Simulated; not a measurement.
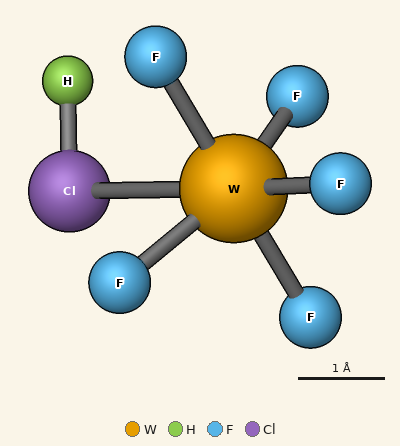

Figure 1. The structure as given in the input (ball-and-stick view, seen at a tilt). Sticks mark near contacts. Bond lengths as drawn: Cl–H 1.30 Å, Cl–W 2.80 Å and F–W 1.86 to 1.92 Å.

**Molecular dynamics of WHClF5 (part 1 of 4)**

WHClF5, multiplicity 2, computed with UKS PBE/def2-SVP.

It belongs to a series of runs on one base structure; here: dynamics from the highest image of the converged band.

## Input file
```yaml
crystal:
  periodic: [false, false, false]
  atoms:
    - { symbol: W, position_ang: [0.05974, -0.127134, -0.140207] }
    - { symbol: H, position_ang: [-0.573989, 0.811587, 2.877523] }
    - { symbol: F, position_ang: [1.893147, 0.040035, 0.091179] }
    - { symbol: F, position_ang: [-0.133605, 1.77782, -0.053449] }
    - { symbol: F, position_ang: [-1.681428, -0.293299, 0.498854] }
    - { symbol: F, position_ang: [0.2076, -2.032144, -0.159332] }
    - { symbol: F, position_ang: [-0.140791, -0.118506, -1.99487] }
    - { symbol: Cl, position_ang: [0.369325, -0.058359, 2.640303] }
magnetization:
  spin_polarized: true
  initial_magnetization: 1
basis:
  gaussian: { orbitals: def2-SVP }
hamiltonian:
  xc: pbe
md:
  timestep: 0.5
  n_steps: 200
  ensemble: nve
  temperature: 100.0
  initial_velocities: maxwell_boltzmann
  seed: 10345
```

Launch command:
```bash
dft run input.yaml --threads 4 --pin off --max-ram 5120MiB --backend cpu --events-out ev --progress --plain --runs-dir out
```

## What the program printed
```
Engine: dft, x86_64-unknown-linux-gnu
Functional definition: PBE
  parameter kappa = 0.804
  parameter beta = 0.06672455060314922
  exchange = pbe_x(kappa = kappa, mu = beta*pi^2/3)
  correlation = pbe_c(beta = beta)
1300 factors; their error is unknown
mean field evaluation 1: about -27915.0356 eV, gradient 5.3e1 eV
mean field evaluation 2: about -27762.1664 eV, gradient 2.1e2 eV
mean field evaluation 4: about -27923.2935 eV, gradient 1.8e1 eV
mean field evaluation 8: about -27924.3660 eV, gradient 1.8e-1 eV
mean field evaluation 16: about -27924.2785 eV, gradient 1.4e-3 eV
mean field evaluation 32: about -27924.1565 eV, gradient 9.4e-1 eV
mean field -27924.27854680 eV, -1026.1983088390 hartree, gradient 8.9e-6 eV, S^2 0.752289; 6 other end points of the search recorded, 0 dependent functions left out
the calculation of the forces begins
reference -27924.27861667 eV, -1026.1983114069 hartree; 39, 38 occupied and 86, 87 virtual orbitals, 1300 factors
md step     0: t =     0.00 fs  T =   100.0 K  F+E_penalty+E_count = -27924.27854680 eV  E_kin = 0.077556 eV  conserved = -27924.20099080 eV  (115 SCF iters)
these checks for a lower state are left out or cut short: starts, cluster_reference, orbital_swaps, neighbouring_geometries, increment
1300 factors; their error is unknown
mean field -27924.27824530 eV, -1026.1982977592 hartree, gradient 9.4e-6 eV, S^2 0.752287; 0 other end points of the search recorded, 0 dependent functions left out
the calculation of the forces begins
reference -27924.27831517 eV, -1026.1983003269 hartree; 39, 38 occupied and 86, 87 virtual orbitals, 1300 factors
md step     1: t =     0.50 fs  T =    99.6 K  F+E_penalty+E_count = -27924.27824530 eV  E_kin = 0.077258 eV  conserved = -27924.20098738 eV  (43 SCF iters)
[... from here on the SCF iterations and repeated set-up lines of each step are left out, up to the last step ...]
md step     2: t =     1.00 fs  T =    98.5 K  F+E_penalty+E_count = -27924.27739021 eV  E_kin = 0.076413 eV  conserved = -27924.20097672 eV  (43 SCF iters)
md step     3: t =     1.50 fs  T =    96.9 K  F+E_penalty+E_count = -27924.27615175 eV  E_kin = 0.075190 eV  conserved = -27924.20096199 eV  (43 SCF iters)
md step     4: t =     2.00 fs  T =    95.2 K  F+E_penalty+E_count = -27924.27476488 eV  E_kin = 0.073818 eV  conserved = -27924.20094702 eV  (43 SCF iters)
md step     5: t =     2.50 fs  T =    93.5 K  F+E_penalty+E_count = -27924.27346837 eV  E_kin = 0.072533 eV  conserved = -27924.20093543 eV  (43 SCF iters)
md step     6: t =     3.00 fs  T =    92.2 K  F+E_penalty+E_count = -27924.27244728 eV  E_kin = 0.071517 eV  conserved = -27924.20092983 eV  (43 SCF iters)
md step     7: t =     3.50 fs  T =    91.4 K  F+E_penalty+E_count = -27924.27179127 eV  E_kin = 0.070860 eV  conserved = -27924.20093135 eV  (43 SCF iters)
md step     8: t =     4.00 fs  T =    90.9 K  F+E_penalty+E_count = -27924.27147631 eV  E_kin = 0.070537 eV  conserved = -27924.20093946 eV  (43 SCF iters)
md step     9: t =     4.50 fs  T =    90.8 K  F+E_penalty+E_count = -27924.27137303 eV  E_kin = 0.070421 eV  conserved = -27924.20095210 eV  (43 SCF iters)
md step    10: t =     5.00 fs  T =    90.7 K  F+E_penalty+E_count = -27924.27128001 eV  E_kin = 0.070314 eV  conserved = -27924.20096597 eV  (43 SCF iters)
md step    11: t =     5.50 fs  T =    90.3 K  F+E_penalty+E_count = -27924.27097614 eV  E_kin = 0.069999 eV  conserved = -27924.20097728 eV  (43 SCF iters)
md step    12: t =     6.00 fs  T =    89.4 K  F+E_penalty+E_count = -27924.27028117 eV  E_kin = 0.069299 eV  conserved = -27924.20098253 eV  (43 SCF iters)
md step    13: t =     6.50 fs  T =    87.8 K  F+E_penalty+E_count = -27924.26911034 eV  E_kin = 0.068131 eV  conserved = -27924.20097962 eV  (43 SCF iters)
md step    14: t =     7.00 fs  T =    85.8 K  F+E_penalty+E_count = -27924.26750715 eV  E_kin = 0.066539 eV  conserved = -27924.20096862 eV  (43 SCF iters)
md step    15: t =     7.50 fs  T =    83.4 K  F+E_penalty+E_count = -27924.26564174 eV  E_kin = 0.064690 eV  conserved = -27924.20095206 eV  (43 SCF iters)
md step    16: t =     8.00 fs  T =    81.0 K  F+E_penalty+E_count = -27924.26377066 eV  E_kin = 0.062836 eV  conserved = -27924.20093448 eV  (43 SCF iters)
md step    17: t =     8.50 fs  T =    79.0 K  F+E_penalty+E_count = -27924.26216621 eV  E_kin = 0.061245 eV  conserved = -27924.20092105 eV  (43 SCF iters)
md step    18: t =     9.00 fs  T =    77.5 K  F+E_penalty+E_count = -27924.26103638 eV  E_kin = 0.060121 eV  conserved = -27924.20091582 eV  (43 SCF iters)
md step    19: t =     9.50 fs  T =    76.8 K  F+E_penalty+E_count = -27924.26046230 eV  E_kin = 0.059542 eV  conserved = -27924.20092027 eV  (43 SCF iters)
md step    20: t =    10.00 fs  T =    76.6 K  F+E_penalty+E_count = -27924.26037560 eV  E_kin = 0.059443 eV  conserved = -27924.20093270 eV  (43 SCF iters)
md step    21: t =    10.50 fs  T =    76.9 K  F+E_penalty+E_count = -27924.26058455 eV  E_kin = 0.059636 eV  conserved = -27924.20094895 eV  (43 SCF iters)
md step    22: t =    11.00 fs  T =    77.2 K  F+E_penalty+E_count = -27924.26083850 eV  E_kin = 0.059875 eV  conserved = -27924.20096383 eV  (43 SCF iters)
md step    23: t =    11.50 fs  T =    77.3 K  F+E_penalty+E_count = -27924.26090770 eV  E_kin = 0.059935 eV  conserved = -27924.20097299 eV  (42 SCF iters)
md step    24: t =    12.00 fs  T =    76.9 K  F+E_penalty+E_count = -27924.26065131 eV  E_kin = 0.059677 eV  conserved = -27924.20097413 eV  (42 SCF iters)
md step    25: t =    12.50 fs  T =    76.2 K  F+E_penalty+E_count = -27924.26005409 eV  E_kin = 0.059087 eV  conserved = -27924.20096740 eV  (42 SCF iters)
md step    26: t =    13.00 fs  T =    75.1 K  F+E_penalty+E_count = -27924.25922449 eV  E_kin = 0.058269 eV  conserved = -27924.20095506 eV  (42 SCF iters)
md step    27: t =    13.50 fs  T =    74.0 K  F+E_penalty+E_count = -27924.25835954 eV  E_kin = 0.057419 eV  conserved = -27924.20094064 eV  (42 SCF iters)
md step    28: t =    14.00 fs  T =    73.2 K  F+E_penalty+E_count = -27924.25768953 eV  E_kin = 0.056762 eV  conserved = -27924.20092790 eV  (42 SCF iters)
md step    29: t =    14.50 fs  T =    72.8 K  F+E_penalty+E_count = -27924.25741813 eV  E_kin = 0.056498 eV  conserved = -27924.20091998 eV  (42 SCF iters)
md step    30: t =    15.00 fs  T =    73.2 K  F+E_penalty+E_count = -27924.25767197 eV  E_kin = 0.056753 eV  conserved = -27924.20091884 eV  (42 SCF iters)
md step    31: t =    15.50 fs  T =    74.2 K  F+E_penalty+E_count = -27924.25846947 eV  E_kin = 0.057545 eV  conserved = -27924.20092485 eV  (42 SCF iters)
md step    32: t =    16.00 fs  T =    75.8 K  F+E_penalty+E_count = -27924.25971457 eV  E_kin = 0.058778 eV  conserved = -27924.20093679 eV  (42 SCF iters)
md step    33: t =    16.50 fs  T =    77.7 K  F+E_penalty+E_count = -27924.26121622 eV  E_kin = 0.060264 eV  conserved = -27924.20095206 eV  (42 SCF iters)
md step    34: t =    17.00 fs  T =    79.6 K  F+E_penalty+E_count = -27924.26273037 eV  E_kin = 0.061763 eV  conserved = -27924.20096709 eV  (42 SCF iters)
md step    35: t =    17.50 fs  T =    81.3 K  F+E_penalty+E_count = -27924.26401657 eV  E_kin = 0.063038 eV  conserved = -27924.20097814 eV  (42 SCF iters)
md step    36: t =    18.00 fs  T =    82.4 K  F+E_penalty+E_count = -27924.26489722 eV  E_kin = 0.063915 eV  conserved = -27924.20098220 eV  (42 SCF iters)
md step    37: t =    18.50 fs  T =    82.9 K  F+E_penalty+E_count = -27924.26530466 eV  E_kin = 0.064327 eV  conserved = -27924.20097797 eV  (42 SCF iters)
md step    38: t =    19.00 fs  T =    83.0 K  F+E_penalty+E_count = -27924.26530129 eV  E_kin = 0.064335 eV  conserved = -27924.20096646 eV  (41 SCF iters)
md step    39: t =    19.50 fs  T =    82.7 K  F+E_penalty+E_count = -27924.26506310 eV  E_kin = 0.064112 eV  conserved = -27924.20095102 eV  (41 SCF iters)
md step    40: t =    20.00 fs  T =    82.4 K  F+E_penalty+E_count = -27924.26482720 eV  E_kin = 0.063891 eV  conserved = -27924.20093650 eV  (40 SCF iters)
md step    41: t =    20.50 fs  T =    82.4 K  F+E_penalty+E_count = -27924.26481662 eV  E_kin = 0.063889 eV  conserved = -27924.20092772 eV  (40 SCF iters)
md step    42: t =    21.00 fs  T =    82.8 K  F+E_penalty+E_count = -27924.26516611 eV  E_kin = 0.064238 eV  conserved = -27924.20092772 eV  (41 SCF iters)
md step    43: t =    21.50 fs  T =    83.7 K  F+E_penalty+E_count = -27924.26587489 eV  E_kin = 0.064938 eV  conserved = -27924.20093674 eV  (41 SCF iters)
md step    44: t =    22.00 fs  T =    84.9 K  F+E_penalty+E_count = -27924.26680364 eV  E_kin = 0.065852 eV  conserved = -27924.20095200 eV  (40 SCF iters)
md step    45: t =    22.50 fs  T =    86.1 K  F+E_penalty+E_count = -27924.26771707 eV  E_kin = 0.066748 eV  conserved = -27924.20096880 eV  (41 SCF iters)
md step    46: t =    23.00 fs  T =    86.9 K  F+E_penalty+E_count = -27924.26835623 eV  E_kin = 0.067374 eV  conserved = -27924.20098221 eV  (41 SCF iters)
md step    47: t =    23.50 fs  T =    87.1 K  F+E_penalty+E_count = -27924.26851521 eV  E_kin = 0.067527 eV  conserved = -27924.20098862 eV  (41 SCF iters)
md step    48: t =    24.00 fs  T =    86.5 K  F+E_penalty+E_count = -27924.26809769 eV  E_kin = 0.067111 eV  conserved = -27924.20098665 eV  (41 SCF iters)
md step    49: t =    24.50 fs  T =    85.3 K  F+E_penalty+E_count = -27924.26713865 eV  E_kin = 0.066161 eV  conserved = -27924.20097731 eV  (41 SCF iters)
md step    50: t =    25.00 fs  T =    83.6 K  F+E_penalty+E_count = -27924.26578923 eV  E_kin = 0.064826 eV  conserved = -27924.20096338 eV  (40 SCF iters)
md step    51: t =    25.50 fs  T =    81.7 K  F+E_penalty+E_count = -27924.26427319 eV  E_kin = 0.063325 eV  conserved = -27924.20094850 eV  (41 SCF iters)
md step    52: t =    26.00 fs  T =    79.8 K  F+E_penalty+E_count = -27924.26282931 eV  E_kin = 0.061893 eV  conserved = -27924.20093624 eV  (109 SCF iters)
md step    53: t =    26.50 fs  T =    78.3 K  F+E_penalty+E_count = -27924.26165458 eV  E_kin = 0.060725 eV  conserved = -27924.20092930 eV  (41 SCF iters)
md step    54: t =    27.00 fs  T =    77.3 K  F+E_penalty+E_count = -27924.26086038 eV  E_kin = 0.059931 eV  conserved = -27924.20092909 eV  (41 SCF iters)
md step    55: t =    27.50 fs  T =    76.7 K  F+E_penalty+E_count = -27924.26044981 eV  E_kin = 0.059514 eV  conserved = -27924.20093550 eV  (40 SCF iters)
md step    56: t =    28.00 fs  T =    76.6 K  F+E_penalty+E_count = -27924.26031968 eV  E_kin = 0.059373 eV  conserved = -27924.20094696 eV  (41 SCF iters)
md step    57: t =    28.50 fs  T =    76.5 K  F+E_penalty+E_count = -27924.26028667 eV  E_kin = 0.059326 eV  conserved = -27924.20096043 eV  (42 SCF iters)
md step    58: t =    29.00 fs  T =    76.3 K  F+E_penalty+E_count = -27924.26013377 eV  E_kin = 0.059161 eV  conserved = -27924.20097241 eV  (42 SCF iters)
md step    59: t =    29.50 fs  T =    75.7 K  F+E_penalty+E_count = -27924.25966685 eV  E_kin = 0.058687 eV  conserved = -27924.20097944 eV  (42 SCF iters)
md step    60: t =    30.00 fs  T =    74.5 K  F+E_penalty+E_count = -27924.25876976 eV  E_kin = 0.057791 eV  conserved = -27924.20097905 eV  (41 SCF iters)
md step    61: t =    30.50 fs  T =    72.8 K  F+E_penalty+E_count = -27924.25744316 eV  E_kin = 0.056472 eV  conserved = -27924.20097103 eV  (41 SCF iters)
md step    62: t =    31.00 fs  T =    70.7 K  F+E_penalty+E_count = -27924.25581177 eV  E_kin = 0.054855 eV  conserved = -27924.20095639 eV  (41 SCF iters)
md step    63: t =    31.50 fs  T =    68.5 K  F+E_penalty+E_count = -27924.25409902 eV  E_kin = 0.053160 eV  conserved = -27924.20093936 eV  (41 SCF iters)
md step    64: t =    32.00 fs  T =    66.6 K  F+E_penalty+E_count = -27924.25256548 eV  E_kin = 0.051641 eV  conserved = -27924.20092486 eV  (42 SCF iters)
md step    65: t =    32.50 fs  T =    65.1 K  F+E_penalty+E_count = -27924.25143358 eV  E_kin = 0.050516 eV  conserved = -27924.20091724 eV  (41 SCF iters)
md step    66: t =    33.00 fs  T =    64.3 K  F+E_penalty+E_count = -27924.25082047 eV  E_kin = 0.049902 eV  conserved = -27924.20091875 eV  (41 SCF iters)
md step    67: t =    33.50 fs  T =    64.2 K  F+E_penalty+E_count = -27924.25070343 eV  E_kin = 0.049775 eV  conserved = -27924.20092874 eV  (41 SCF iters)
md step    68: t =    34.00 fs  T =    64.5 K  F+E_penalty+E_count = -27924.25093018 eV  E_kin = 0.049986 eV  conserved = -27924.20094386 eV  (41 SCF iters)
md step    69: t =    34.50 fs  T =    64.9 K  F+E_penalty+E_count = -27924.25127055 eV  E_kin = 0.050311 eV  conserved = -27924.20095929 eV  (41 SCF iters)
md step    70: t =    35.00 fs  T =    65.1 K  F+E_penalty+E_count = -27924.25149047 eV  E_kin = 0.050520 eV  conserved = -27924.20097045 eV  (41 SCF iters)
md step    71: t =    35.50 fs  T =    65.0 K  F+E_penalty+E_count = -27924.25142299 eV  E_kin = 0.050449 eV  conserved = -27924.20097437 eV  (42 SCF iters)
md step    72: t =    36.00 fs  T =    64.5 K  F+E_penalty+E_count = -27924.25101465 eV  E_kin = 0.050044 eV  conserved = -27924.20097037 eV  (41 SCF iters)
md step    73: t =    36.50 fs  T =    63.7 K  F+E_penalty+E_count = -27924.25033649 eV  E_kin = 0.049377 eV  conserved = -27924.20095993 eV  (41 SCF iters)
md step    74: t =    37.00 fs  T =    62.7 K  F+E_penalty+E_count = -27924.24956056 eV  E_kin = 0.048614 eV  conserved = -27924.20094608 eV  (41 SCF iters)
md step    75: t =    37.50 fs  T =    61.9 K  F+E_penalty+E_count = -27924.24891252 eV  E_kin = 0.047980 eV  conserved = -27924.20093241 eV  (42 SCF iters)
md step    76: t =    38.00 fs  T =    61.5 K  F+E_penalty+E_count = -27924.24861450 eV  E_kin = 0.047692 eV  conserved = -27924.20092222 eV  (41 SCF iters)
md step    77: t =    38.50 fs  T =    61.8 K  F+E_penalty+E_count = -27924.24883203 eV  E_kin = 0.047914 eV  conserved = -27924.20091787 eV  (41 SCF iters)
md step    78: t =    39.00 fs  T =    62.8 K  F+E_penalty+E_count = -27924.24963597 eV  E_kin = 0.048716 eV  conserved = -27924.20092038 eV  (42 SCF iters)
md step    79: t =    39.50 fs  T =    64.5 K  F+E_penalty+E_count = -27924.25098602 eV  E_kin = 0.050057 eV  conserved = -27924.20092927 eV  (41 SCF iters)
md step    80: t =    40.00 fs  T =    66.8 K  F+E_penalty+E_count = -27924.25273846 eV  E_kin = 0.051796 eV  conserved = -27924.20094261 eV  (42 SCF iters)
md step    81: t =    40.50 fs  T =    69.3 K  F+E_penalty+E_count = -27924.25467680 eV  E_kin = 0.053719 eV  conserved = -27924.20095742 eV  (41 SCF iters)
md step    82: t =    41.00 fs  T =    71.7 K  F+E_penalty+E_count = -27924.25655995 eV  E_kin = 0.055590 eV  conserved = -27924.20097014 eV  (42 SCF iters)
md step    83: t =    41.50 fs  T =    73.8 K  F+E_penalty+E_count = -27924.25817859 eV  E_kin = 0.057201 eV  conserved = -27924.20097750 eV  (41 SCF iters)
md step    84: t =    42.00 fs  T =    75.3 K  F+E_penalty+E_count = -27924.25940712 eV  E_kin = 0.058430 eV  conserved = -27924.20097740 eV  (41 SCF iters)
md step    85: t =    42.50 fs  T =    76.4 K  F+E_penalty+E_count = -27924.26023683 eV  E_kin = 0.059267 eV  conserved = -27924.20096968 eV  (41 SCF iters)
md step    86: t =    43.00 fs  T =    77.1 K  F+E_penalty+E_count = -27924.26077846 eV  E_kin = 0.059822 eV  conserved = -27924.20095641 eV  (41 SCF iters)
md step    87: t =    43.50 fs  T =    77.7 K  F+E_penalty+E_count = -27924.26122948 eV  E_kin = 0.060288 eV  conserved = -27924.20094155 eV  (42 SCF iters)
md step    88: t =    44.00 fs  T =    78.5 K  F+E_penalty+E_count = -27924.26181242 eV  E_kin = 0.060882 eV  conserved = -27924.20093002 eV  (41 SCF iters)
md step    89: t =    44.50 fs  T =    79.7 K  F+E_penalty+E_count = -27924.26270119 eV  E_kin = 0.061775 eV  conserved = -27924.20092570 eV  (42 SCF iters)
md step    90: t =    45.00 fs  T =    81.3 K  F+E_penalty+E_count = -27924.26396098 eV  E_kin = 0.063031 eV  conserved = -27924.20093028 eV  (42 SCF iters)
md step    91: t =    45.50 fs  T =    83.3 K  F+E_penalty+E_count = -27924.26552217 eV  E_kin = 0.064580 eV  conserved = -27924.20094259 eV  (41 SCF iters)
md step    92: t =    46.00 fs  T =    85.4 K  F+E_penalty+E_count = -27924.26719838 eV  E_kin = 0.066239 eV  conserved = -27924.20095900 eV  (41 SCF iters)
md step    93: t =    46.50 fs  T =    87.4 K  F+E_penalty+E_count = -27924.26874215 eV  E_kin = 0.067767 eV  conserved = -27924.20097476 eV  (41 SCF iters)
md step    94: t =    47.00 fs  T =    88.9 K  F+E_penalty+E_count = -27924.26991813 eV  E_kin = 0.068933 eV  conserved = -27924.20098554 eV  (42 SCF iters)
md step    95: t =    47.50 fs  T =    89.7 K  F+E_penalty+E_count = -27924.27056944 eV  E_kin = 0.069581 eV  conserved = -27924.20098878 eV  (42 SCF iters)
md step    96: t =    48.00 fs  T =    89.8 K  F+E_penalty+E_count = -27924.27065730 eV  E_kin = 0.069674 eV  conserved = -27924.20098378 eV  (42 SCF iters)
md step    97: t =    48.50 fs  T =    89.3 K  F+E_penalty+E_count = -27924.27026740 eV  E_kin = 0.069294 eV  conserved = -27924.20097302 eV  (42 SCF iters)
md step    98: t =    49.00 fs  T =    88.5 K  F+E_penalty+E_count = -27924.26958036 eV  E_kin = 0.068621 eV  conserved = -27924.20095922 eV  (42 SCF iters)
md step    99: t =    49.50 fs  T =    87.5 K  F+E_penalty+E_count = -27924.26882439 eV  E_kin = 0.067879 eV  conserved = -27924.20094586 eV  (42 SCF iters)
md step   100: t =    50.00 fs  T =    86.8 K  F+E_penalty+E_count = -27924.26821885 eV  E_kin = 0.067283 eV  conserved = -27924.20093610 eV  (42 SCF iters)
md step   101: t =    50.50 fs  T =    86.4 K  F+E_penalty+E_count = -27924.26792370 eV  E_kin = 0.066992 eV  conserved = -27924.20093210 eV  (43 SCF iters)
md step   102: t =    51.00 fs  T =    86.5 K  F+E_penalty+E_count = -27924.26800465 eV  E_kin = 0.067070 eV  conserved = -27924.20093468 eV  (42 SCF iters)
md step   103: t =    51.50 fs  T =    87.0 K  F+E_penalty+E_count = -27924.26841989 eV  E_kin = 0.067477 eV  conserved = -27924.20094319 eV  (43 SCF iters)
md step   104: t =    52.00 fs  T =    87.8 K  F+E_penalty+E_count = -27924.26903045 eV  E_kin = 0.068075 eV  conserved = -27924.20095552 eV  (43 SCF iters)
md step   105: t =    52.50 fs  T =    88.5 K  F+E_penalty+E_count = -27924.26963294 eV  E_kin = 0.068664 eV  conserved = -27924.20096884 eV  (109 SCF iters)
md step   106: t =    53.00 fs  T =    89.0 K  F+E_penalty+E_count = -27924.27000776 eV  E_kin = 0.069028 eV  conserved = -27924.20097958 eV  (43 SCF iters)
md step   107: t =    53.50 fs  T =    89.0 K  F+E_penalty+E_count = -27924.26997513 eV  E_kin = 0.068991 eV  conserved = -27924.20098456 eV  (43 SCF iters)
```

The PBE/def2-SVP dynamics run behind this (8 atoms in its input) took 4.5 min of wall time on 4 threads of AMD EPYC 9R45 (Zen 5), with a peak memory of 0.25 GiB. The host was shared, and the program was a development build.
